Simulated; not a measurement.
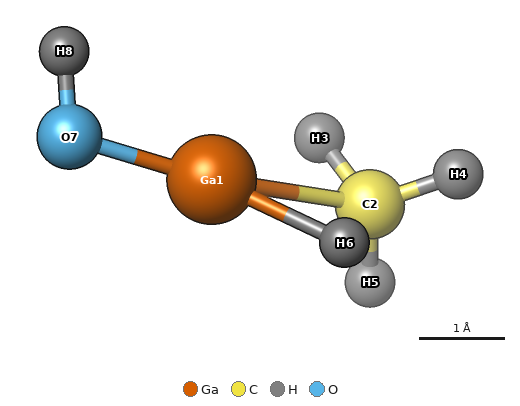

Fig. 1: The starting structure (ball-and-stick view, seen at a tilt; atoms are numbered from 1 in the order of the input). Sticks mark near contacts. Bond lengths as drawn: C–Ga 2.18 Å, C–H 1.11 Å, Ga–H 1.77 Å, Ga–O 1.79 Å and H–O 1.01 Å.

## Geometry relaxation, with input and output: CH5GaO (part 1 of 2)

The run: geometry relaxation of CH5GaO. Method and program: RKS PBE-D4/def2-SVP.

The input holds or restrains some coordinates. It belongs to a series of runs on one base structure; here: pulled along the bonds that form and break, towards end B. Figures and captions count atoms from 1; the log counts them from 0 in places.

## Log
```
The last accepted step is kept in [file] (removed where the run ends without a failure and the disk answers)
Engine: dft, x86_64-unknown-linux-gnu
Functional definition: PBE
  parameter kappa = 0.804
  parameter beta = 0.06672455060314922
  exchange = pbe_x(kappa = kappa, mu = beta*pi^2/3)
  correlation = pbe_c(beta = beta)
946 factors; their error is unknown
mean field evaluation 1: about -55503.4444 eV, gradient 8.5e1 eV
mean field evaluation 2: about -55401.2297 eV, gradient 1.9e2 eV
mean field evaluation 4: about -55518.2638 eV, gradient 1.4e1 eV
mean field evaluation 8: about -55518.8701 eV, gradient 5.0e-1 eV
mean field evaluation 16: about -55518.8295 eV, gradient 1.2e-3 eV
mean field -55518.82949184 eV, -2040.2793518107 hartree, gradient 6.4e-5 eV, S^2 0.000000; 2 other end points of the search recorded, 0 dependent functions left out
the calculation of the forces begins
reference -55518.82952896 eV, -2040.2793531752 hartree; 25, 25 occupied and 60, 60 virtual orbitals, 946 factors
relax step   1: F+E_penalty+E_count = -55518.93803453 eV  Δ(F+E_penalty+E_count) = +0.000e0 eV  max|allowed force component| = 4.741e0 eV/Å  E_restraint = 32.58933626 eV  max|allowed force component, restraints' pulls added| = 5.024e1 eV/Å  Δτ_max = 0.0000 Å  (65 SCF iters, accepted)
  distance C 1 - H 5 = 1.5254 Å
  distance Ga 0 - C 1 = 2.1800 Å
  distance Ga 0 - H 5 = 1.7700 Å
these checks for a lower state are left out or cut short: starts, cluster_reference, orbital_swaps, neighbouring_geometries, increment
946 factors; their error is unknown
mean field evaluation 32: about -55519.6339 eV, gradient 1.0e0 eV
mean field -55519.61361510 eV, -2040.3081678091 hartree, gradient 1.3e-5 eV, S^2 0.000000; 0 other end points of the search recorded, 0 dependent functions left out
[... from here on the field's lines of each further geometry are left out, up to the last ...]
relax step   2: F+E_penalty+E_count = -55519.72397814 eV  Δ(F+E_penalty+E_count) = -7.859e-1 eV  max|allowed force component| = 6.101e0 eV/Å  E_restraint = 17.85316108 eV  max|allowed force component, restraints' pulls added| = 3.277e1 eV/Å  Δτ_max = 0.1903 Å  (35 SCF iters, accepted)
relax step   3: F+E_penalty+E_count = -55519.88146171 eV  Δ(F+E_penalty+E_count) = -1.575e-1 eV  max|allowed force component| = 1.100e1 eV/Å  E_restraint = 6.64932631 eV  max|allowed force component, restraints' pulls added| = 1.342e1 eV/Å  Δτ_max = 0.1947 Å  (36 SCF iters, accepted)
relax step   4: F+E_penalty+E_count = -55521.37316045 eV  Δ(F+E_penalty+E_count) = -1.492e0 eV  max|allowed force component| = 7.860e0 eV/Å  E_restraint = 1.31504657 eV  max|allowed force component, restraints' pulls added| = 7.519e0 eV/Å  Δτ_max = 0.1939 Å  (34 SCF iters, accepted)
relax step   5: F+E_penalty+E_count = -55522.75358606 eV  Δ(F+E_penalty+E_count) = -1.380e0 eV  max|allowed force component| = 2.969e0 eV/Å  E_restraint = 0.05436744 eV  max|allowed force component, restraints' pulls added| = 2.801e0 eV/Å  Δτ_max = 0.1946 Å  (33 SCF iters, accepted)
relax step   6: F+E_penalty+E_count = -55523.06132298 eV  Δ(F+E_penalty+E_count) = -3.077e-1 eV  max|allowed force component| = 1.516e0 eV/Å  E_restraint = 0.00580290 eV  max|allowed force component, restraints' pulls added| = 1.732e0 eV/Å  Δτ_max = 0.2000 Å  (33 SCF iters, accepted)
relax step   7: F+E_penalty+E_count = -55523.23699736 eV  Δ(F+E_penalty+E_count) = -1.757e-1 eV  max|allowed force component| = 6.374e-1 eV/Å  E_restraint = 0.00309783 eV  max|allowed force component, restraints' pulls added| = 6.374e-1 eV/Å  Δτ_max = 0.2000 Å  (32 SCF iters, accepted)
relax step   8: F+E_penalty+E_count = -55523.42959660 eV  Δ(F+E_penalty+E_count) = -1.926e-1 eV  max|allowed force component| = 4.832e-1 eV/Å  E_restraint = 0.00283380 eV  max|allowed force component, restraints' pulls added| = 4.832e-1 eV/Å  Δτ_max = 0.1989 Å  (33 SCF iters, accepted)
relax step   9: F+E_penalty+E_count = -55523.49667063 eV  Δ(F+E_penalty+E_count) = -6.707e-2 eV  max|allowed force component| = 2.741e-1 eV/Å  E_restraint = 0.00119656 eV  max|allowed force component, restraints' pulls added| = 1.898e-1 eV/Å  Δτ_max = 0.1612 Å  (33 SCF iters, accepted)
relax step  10: F+E_penalty+E_count = -55523.50932144 eV  Δ(F+E_penalty+E_count) = -1.265e-2 eV  max|allowed force component| = 2.527e-1 eV/Å  E_restraint = 0.00076451 eV  max|allowed force component, restraints' pulls added| = 2.183e-1 eV/Å  Δτ_max = 0.0851 Å  (28 SCF iters, accepted)
relax step  11: F+E_penalty+E_count = -55523.51757266 eV  Δ(F+E_penalty+E_count) = -8.251e-3 eV  max|allowed force component| = 5.714e-1 eV/Å  E_restraint = 0.04380282 eV  max|allowed force component, restraints' pulls added| = 1.143e0 eV/Å  Δτ_max = 0.1968 Å  (33 SCF iters, rejected (line search))
relax step  12: F+E_penalty+E_count = -55523.52104093 eV  Δ(F+E_penalty+E_count) = -1.172e-2 eV  max|allowed force component| = 3.735e-1 eV/Å  E_restraint = 0.00189155 eV  max|allowed force component, restraints' pulls added| = 3.340e-1 eV/Å  Δτ_max = 0.0971 Å  (27 SCF iters, accepted)
relax step  13: F+E_penalty+E_count = -55523.53146314 eV  Δ(F+E_penalty+E_count) = -1.042e-2 eV  max|allowed force component| = 2.479e-1 eV/Å  E_restraint = 0.00100371 eV  max|allowed force component, restraints' pulls added| = 1.284e-1 eV/Å  Δτ_max = 0.0930 Å  (27 SCF iters, accepted)
relax step  14: F+E_penalty+E_count = -55523.54441209 eV  Δ(F+E_penalty+E_count) = -1.295e-2 eV  max|allowed force component| = 2.546e-1 eV/Å  E_restraint = 0.00207947 eV  max|allowed force component, restraints' pulls added| = 2.091e-1 eV/Å  Δτ_max = 0.1488 Å  (27 SCF iters, accepted)
relax step  15: F+E_penalty+E_count = -55523.55327849 eV  Δ(F+E_penalty+E_count) = -8.866e-3 eV  max|allowed force component| = 3.659e-1 eV/Å  E_restraint = 0.00097719 eV  max|allowed force component, restraints' pulls added| = 3.659e-1 eV/Å  Δτ_max = 0.1950 Å  (27 SCF iters, accepted)
relax step  16: F+E_penalty+E_count = -55523.56013691 eV  Δ(F+E_penalty+E_count) = -6.858e-3 eV  max|allowed force component| = 3.738e-1 eV/Å  E_restraint = 0.00101387 eV  max|allowed force component, restraints' pulls added| = 3.738e-1 eV/Å  Δτ_max = 0.1937 Å  (27 SCF iters, accepted)
relax step  17: F+E_penalty+E_count = -55523.56445246 eV  Δ(F+E_penalty+E_count) = -4.316e-3 eV  max|allowed force component| = 2.105e-1 eV/Å  E_restraint = 0.00007034 eV  max|allowed force component, restraints' pulls added| = 2.105e-1 eV/Å  Δτ_max = 0.0901 Å  (27 SCF iters, accepted)
the calculation of the forces begins
reference -55523.44924956 eV, -2040.4491247757 hartree; 25, 25 occupied and 60, 60 virtual orbitals, 946 factors
relax step  18: F+E_penalty+E_count = -55523.56686657 eV  Δ(F+E_penalty+E_count) = -2.414e-3 eV  max|allowed force component| = 1.328e-1 eV/Å  E_restraint = 0.00035481 eV  max|allowed force component, restraints' pulls added| = 5.969e-2 eV/Å  Δτ_max = 0.0634 Å  (26 SCF iters, accepted)
  distance C 1 - H 5 = 1.1092 Å
  distance Ga 0 - C 1 = 3.1840 Å
  distance Ga 0 - H 5 = 2.7726 Å
946 factors; their error is unknown
mean field evaluation 160: about -55523.4492 eV, gradient 1.8e-5 eV
```

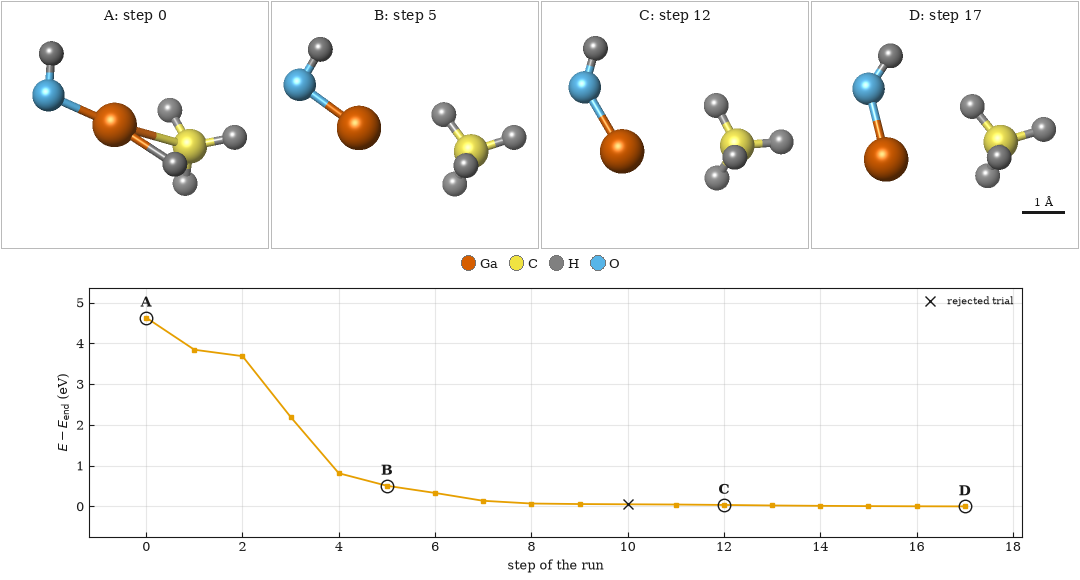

Fig. 2: Frames of the restrained relaxation (ball-and-stick view, seen at a tilt) above the curves, on which the letters mark them (the first geometry is step 0 here and step 1 in the log).

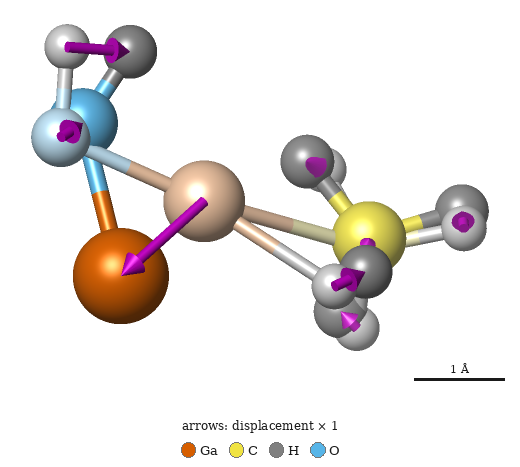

Fig. 3: Start (faint) and end (solid) with the displacements as pink arrows, at true length (ball-and-stick view, seen at a tilt). The two geometries are laid on each other by the best rigid fit. The energy falls by 4.629 eV in 17 geometry steps. The largest force component goes from 4.7 to 0.13 eV/Å. The line search rejected the trial step at point 10 (counted from 0) and went back. The largest move after the best rigid fit is that of Ga1, 1.37 Å. Largest moves by element: Ga 1.37 Å, H 0.84 Å, O 0.41 Å, C 0.16 Å. Distances before and after: Ga1–C2 2.180 → 3.184 Å, Ga1–H6 1.770 → 2.773 Å, C2–H6 1.525 → 1.109 Å, O7–H8 1.010 → 0.973 Å. New bonds form: C2–H6 (1.53 → 1.11 Å). Bonds break: Ga1–C2 (2.18 → 3.18 Å), Ga1–H6 (1.77 → 2.77 Å). Among the angles that change: Ga1–O7–H8 109.5° → 133.4°. (Atoms are counted from 1 in the order of the input.)

```
mean field -55523.44921470 eV, -2040.4491234946 hartree, gradient 1.8e-5 eV, S^2 0.000000; 1 other end points of the search recorded, 0 dependent functions left out
the calculation of the forces begins
reference -55523.44924956 eV, -2040.4491247757 hartree; 25, 25 occupied and 60, 60 virtual orbitals, 946 factors
Total energy: -55523.56690143 eV, -2040.4534484023 hartree
Atom 0 at    -0.103004     0.815974    -1.070345 Å, force    -0.076754     0.062006    -0.132782 eV/Å
Atom 1 at     1.406267    -0.103470     1.578161 Å, force     0.058543    -0.032516     0.096725 eV/Å
Atom 2 at     0.356038    -0.451085     1.537575 Å, force     0.059689     0.008568     0.011648 eV/Å
Atom 3 at     1.977858    -0.702120     2.316235 Å, force    -0.055949     0.037425    -0.047762 eV/Å
Atom 4 at     1.426235     0.965157     1.869429 Å, force     0.006948    -0.049316    -0.009656 eV/Å
Atom 5 at     1.873318    -0.215272     0.578355 Å, force     0.028987    -0.016258     0.077166 eV/Å
Atom 6 at    -1.523863    -0.177707    -0.507524 Å, force    -0.034754    -0.033770     0.024014 eV/Å
Atom 7 at    -1.605749    -0.978176     0.039314 Å, force     0.013290     0.023860    -0.019353 eV/Å
Dipole moment:     0.205020    -0.207999     0.229352 e Å
```

## Trajectory as extended XYZ (Å, eV, eV/Å), 18 frames, from step=1 to step=18
```
8
Properties=species:S:1:pos:R:3:forces:R:3 step=1 energy=-55518.93803
Ga    0.0000    0.0000    0.0000   -0.9240   0.6500  -3.5875
C     1.4139    0.0000    1.6593    4.7414   0.0118   0.0524
H     0.4143   -0.3092    2.0298   -0.3092  -0.2680  -0.5893
H     2.1815   -0.7111    2.0298    0.0001  -0.1496   0.7685
H     1.6459    1.0203    2.0298   -0.0813   0.1185  -0.0004
H     1.7614    0.0000    0.1740   -1.1404   0.0103   3.7637
O    -1.5501    0.0000   -0.8950   -2.4393  -1.3292  -0.0391
H    -2.0598   -0.8467   -0.6865    0.1528   0.9562  -0.3685
8
Properties=species:S:1:pos:R:3:forces:R:3 step=2 energy=-55519.72398
Ga   -0.1618    0.0042   -0.1002    3.5556   0.7455   0.2599
C     1.5008    0.0000    1.6865    0.8529   0.0906  -2.3225
H     0.4254   -0.3076    2.0210    1.5197   0.2077  -1.1152
H     2.1922   -0.7188    2.0400    1.4135  -1.0519   1.4297
H     1.6497    1.0249    2.0325    0.3658   0.5076   0.2426
H     1.8570    0.0001    0.2640   -1.2306  -0.0022   4.6277
O    -1.5930   -0.0031   -0.9146   -6.1014  -0.8816  -2.7077
H    -2.0632   -0.8464   -0.6880   -0.3756   0.3842  -0.4145
8
Properties=species:S:1:pos:R:3:forces:R:3 step=3 energy=-55519.88146
Ga   -0.3230    0.0155   -0.2088   10.4008   1.0494   4.4324
C     1.6001    0.0006    1.6912   -2.3353   0.7637  -3.3494
H     0.4549   -0.3019    2.0059    2.5965   0.3830  -1.3222
H     2.2155   -0.7334    2.0570    2.3615  -1.8864   2.0731
H     1.6571    1.0306    2.0354    0.7023   0.5358   0.4453
H     1.9520   -0.0008    0.4125   -1.5677   0.0122   3.9111
O    -1.6738   -0.0072   -0.9586  -10.9965  -0.3365  -5.8409
H    -2.0758   -0.8501   -0.6934   -1.1616  -0.5213  -0.3495
```

Time and hardware: the PBE-D4/def2-SVP relaxation behind this (8 atoms in its input) took 22 s of wall time on 2 threads of Intel Xeon 6975P-C (Granite Rapids), with a peak memory of 0.13 GiB. Command: `dft run input.yaml --threads 2 --pin off --max-ram 3072MiB --backend cpu --events-out ev --progress --plain --runs-dir out`. The host was shared with other jobs. The program was a development build.
